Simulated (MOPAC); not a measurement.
**VSCl2F (SMILES [F][V](=[S])([Cl])[Cl]) at PM6**

Aim: the vertical ionisation energy of VSCl2F at PM6, from 2 runs. 

Program for the calculation: MOPAC 23.2.5.

5 further runs of the same task are left out: 5 set aside as unsound or not needed.

## (1) The system as given

VSCl2F: 5 atoms, total charge 0, spin state singlet. As SMILES, `[F][V](=[S])([Cl])[Cl]`. The shape was relaxed beforehand at PM6.

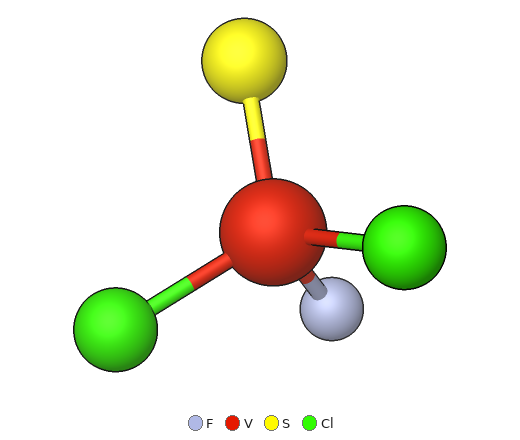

Viewed from a chosen angle; fluorine light blue, vanadium red, sulfur yellow, chlorine green.

## (2) Vibrational wavenumbers at PM6

Input file mol.mop:

```
PM6 SINGLET THERMO(298,398,100) FORCE AUX(PRECISION=6) THREADS=1
PM6 frequencies
[F][V](=[S])([Cl])[Cl]
F -0.255506 1 -0.152875 1 1.617274 1
V 0.041497 1 -0.035080 1 -0.026266 1
S 1.689798 1 -1.255180 1 -0.459045 1
Cl -1.820953 1 -0.688753 1 -0.902351 1
Cl 0.383220 1 2.078857 1 -0.305588 1
```

The run is started by

```bash
$ mopac mol.mop
```

mol.out:

```text
MOPAC v23.2.5
PM6 CALCULATION RESULTS
[...]
           Empirical Formula: F V S Cl2  =     5 atoms
      MOLECULAR POINT GROUP   :   Cs
[...]
 DIPOLE           X         Y         Z       TOTAL
 POINT-CHG.     0.406    -1.722    -0.000     1.769
 HYBRID        -0.726    -0.395    -0.000     0.826
 SUM           -0.320    -2.117    -0.000     2.141
          GRADIENT NORM =   0.02829
[...]
          ZERO POINT ENERGY       3.662 KCAL/MOL
[...]
 FREQUENCY           111.44         V 2 -- Cl5         +32.9% (102.8%)      0.1%
[...]
 FREQUENCY           129.99         V 2 -- S 3         +44.2% ( 73.6%)      0.0%
[...]
 FREQUENCY           324.53         V 2 -- Cl4         +38.9% ( 75.7%)     80.7%
[...]
 FREQUENCY           354.92         V 2 -- Cl4         +33.4% ( 81.8%)     85.8%
[...]
 FREQUENCY           542.57         V 2 -- S 3         +60.4% ( 95.9%)     97.9%
[...]
 FREQUENCY           607.03         F 1 -- V 2         +71.3% ( 97.9%)     98.8%
[...]
   TEMP. (K)   PARTITION FUNCTION   H.O.F.    ENTHALPY  HEAT CAPACITY ENTROPY
                                   KCAL/MOL   CAL/MOLE    CAL/K/MOL  CAL/K/MOL
 298.00  VIB.     0.5612D+02                  2726.7385    14.8842    17.1536
         ROT.     0.4809D+06                   888.2803     2.9808    28.9804
         INT.     0.2699D+08                  3615.0189    17.8650    46.1340
         TRA.     0.2198D+28                  1480.4672     4.9680    41.3480
         TOT.                     -113.269    5095.4860    22.8331    87.4820
 298.00  VIB.     0.5612D+02                  2726.7385    14.8842    17.1536
         ROT.     0.4809D+06                   888.2803     2.9808    28.9804
[...]
           FORCE CONSTANT IN CARTESIAN COORDINATES (Millidynes/A)
    ATOM   CHEMICAL       X               Y               Z
   NUMBER   SYMBOL  FORCE CONSTANT  FORCE CONSTANT  FORCE CONSTANT
      1       F        2.999198        0.226350        0.207593
      2       V        3.638165        4.125156        2.215006
      3       S        0.442870        3.187183        0.168682
      4      Cl        0.189829        0.505326        1.021820
      5      Cl        0.189643        0.511997        1.015336
[...]
 * JOB ENDED NORMALLY *
[...]
```

Run time: 0.14 s. Hardware: 1 thread of Intel Xeon 6975P-C (Granite Rapids), shared host.

## (3) The doublet cation: a single-point energy at PM6

Input file input.mop:

```
DISP 1SCF CHARGE=1 PM6 AUX(PRECISION=6) T=10M THREADS=1
Cl2FSV

F     -0.255506 +1    -0.152875 +1     1.617274 +1
V      0.041497 +1    -0.035080 +1    -0.026266 +1
S      1.689798 +1    -1.255180 +1    -0.459045 +1
Cl    -1.820953 +1    -0.688753 +1    -0.902351 +1
Cl     0.383220 +1     2.078857 +1    -0.305588 +1
```

The run is started by

```bash
$ mopac input.mop
```

input.out:

```text
MOPAC v23.2.5
PM6 CALCULATION RESULTS
[...]
           Empirical Formula: F V S Cl2  =     5 atoms
      MOLECULAR POINT GROUP   :   Cs
[...]
     SCF FIELD WAS ACHIEVED
[...]
                              SUM =         73.59561 KCAL/MOL = FINAL HEAT OF FORMATION
          TOTAL ENERGY            =      -1254.68413 EV
          ELECTRONIC ENERGY       =      -3090.03888 EV
          CORE-CORE REPULSION     =       1835.35475 EV
          COSMO AREA              =        141.45 SQUARE ANGSTROMS
          COSMO VOLUME            =        135.91 CUBIC ANGSTROMS
          IONIZATION POTENTIAL    =         13.878252 EV
          ALPHA SOMO LUMO (EV)    =        -14.441 -6.342
          BETA  SOMO LUMO (EV)    =        -13.878 -7.534
          NO. OF ALPHA ELECTRONS  =         16
          NO. OF BETA  ELECTRONS  =         15
          MOLECULAR WEIGHT        =        172.9059         POINT GROUP:  Cs
[...]
                             CARTESIAN COORDINATES
   1    F       -0.255506000    -0.152875000     1.617274000
   2    V        0.041497000    -0.035080000    -0.026266000
   3    S        1.689798000    -1.255180000    -0.459045000
   4   Cl       -1.820953000    -0.688753000    -0.902351000
   5   Cl        0.383220000     2.078857000    -0.305588000
           Empirical Formula: F V S Cl2  =     5 atoms
      MOLECULAR POINT GROUP   :   Cs
[...]
              NET ATOMIC CHARGES AND DIPOLE CONTRIBUTIONS
  ATOM NO.   TYPE          CHARGE      No. of ELECS.   s-Pop       p-Pop       d-Pop
    1          F          -0.226333        7.2263     1.90976     5.31657
    2          V           1.150087        3.8499     0.73090     0.70071     2.41831
    3          S           0.068645        5.9314     1.92269     3.87582     0.13284
    4         Cl           0.003814        6.9962     1.99728     4.99797     0.00094
    5         Cl           0.003787        6.9962     1.99728     4.99800     0.00094
 DIPOLE           X         Y         Z       TOTAL
 POINT-CHG.     1.025    -0.537    -1.295     1.736
 HYBRID         0.797    -0.764     0.591     1.252
 SUM            1.822    -1.301    -0.703     2.347
[...]
                    (S**2)  =    0.848000
[...]
 * JOB ENDED NORMALLY *
[...]
```

It took 0.04 s on 1 thread of Intel Xeon 6975P-C (Granite Rapids), shared host.

## (4) Outcome

At PM6:

| quantity | value |
| --- | --- |
| run 2, PM6: heat of formation | -113.3 kcal/mol |
| run 2, PM6: lowest harmonic wavenumber | 111 cm⁻¹ |
| run 2, PM6: highest harmonic wavenumber | 607 cm⁻¹ |
| run 2, PM6: zero-point energy | 15.3 kJ/mol |
| doublet cation: total energy | -46.10879 Eh |
| doublet cation: HOMO energy (over α and β) | -13.88 eV |
| doublet cation: LUMO energy (over α and β) | -7.53 eV |
| doublet cation: heat of formation | 73.6 kcal/mol |
| doublet cation: ⟨S²⟩ | 0.848 |
| vertical ionisation energy (to the doublet cation) | 8.103 eV |

What this shows: Removing an electron at fixed nuclei costs 8.10 eV (187 kcal/mol). All 9 modes (run 2, PM6) are real, so the shape is a minimum at this level.
